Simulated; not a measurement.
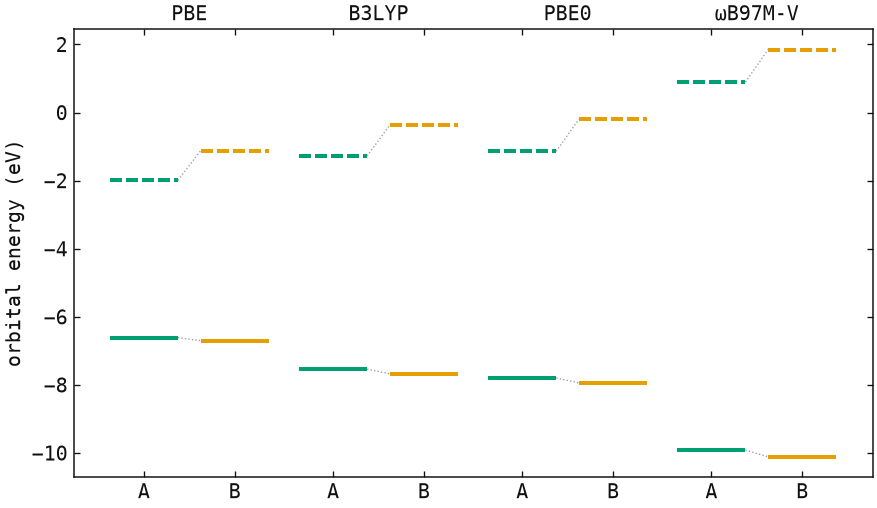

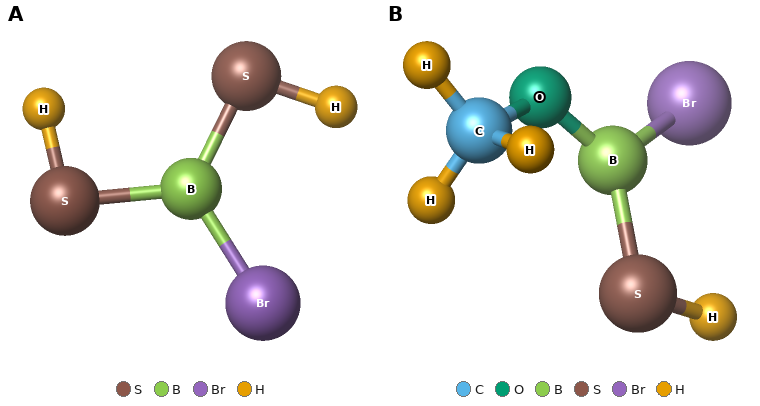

One change: A, BH₂S₂Br (SMILES SB(S)Br), becomes B, CH₄BBrOS (SMILES COB(S)Br). SH on B is replaced by CH₃O (bound through O). HOMO (solid) and LUMO (dashed) computed in def2-TZVPP at PBE0-D4/def2-TZVP geometries, both minima by their frequencies, gas phase. Empty levels above zero depend strongly on the basis.

> What does the change do to HOMO and LUMO?

PBE: the HOMO falls by 0.09 eV, the LUMO rises by 0.87 eV, and the separation goes from 4.62 to 5.58 eV. B3LYP: the HOMO falls by 0.14 eV, the LUMO rises by 0.91 eV, and the separation goes from 6.26 to 7.31 eV. PBE0: the HOMO falls by 0.14 eV, the LUMO rises by 0.95 eV, and the separation goes from 6.66 to 7.75 eV. ωB97M-V: the HOMO falls by 0.20 eV, the LUMO rises by 0.96 eV, and the separation goes from 10.81 to 11.96 eV.

> Do the functionals agree on the effect?

They agree on the direction for both levels; the HOMO shift lies between −0.20 and −0.09 eV and the LUMO shift between 0.87 and 0.96 eV, while the separations themselves differ by up to 6.4 eV between functionals.

Note: one conformer of each flexible molecule.
